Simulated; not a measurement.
# Band structure of Zr₂CO₂

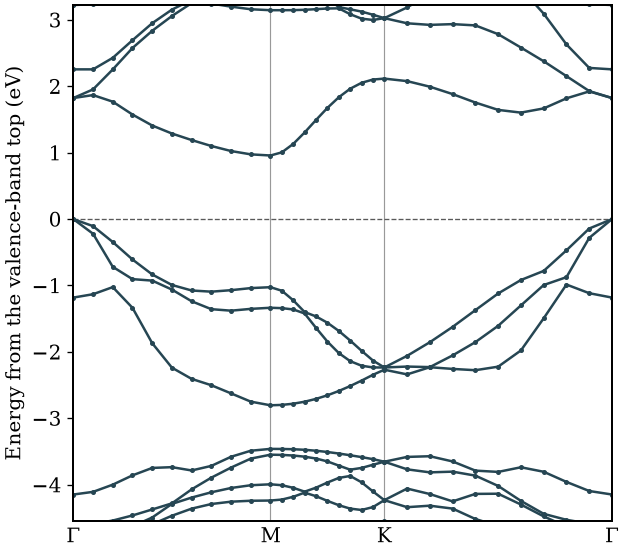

A single layer of Zr₂CO₂ with a hexagonal cell, 4.6 Å from its lowest to its highest nuclei, a = 3.307 Å in the plane. The bands below were calculated with the PBE functional (a plane-wave cutoff of 420 eV and 6 × 6 × 1 k-points). Dots are the computed points. Zero is the top of the valence band.

On the lines shown, the highest filled state is at Γ, the lowest empty one at M. That makes an indirect gap of 0.96 eV. Vertical transitions start at 1.82 eV, at Γ. The uppermost set of filled bands, three in number, spans 2.8 eV on these lines. PBE as a rule gives too small a gap, so the measured one is probably larger.

```
point  highest filled (eV)  lowest empty (eV)  difference (eV)
    Γ                 0.00               1.82             1.82
    M                −1.03               0.96             1.98
    K                −2.24               2.12             4.35
```

Run time: 5.4 s on 1 × NVIDIA H100 80GB HBM3 (shared by up to 6 runs) with 3 threads of AMD EPYC 7R13 (Zen 3), shared host (SCF and bands, PBE, Zr2CO2, 5 atoms, k-mesh 6×6×1, cutoff 420 eV).
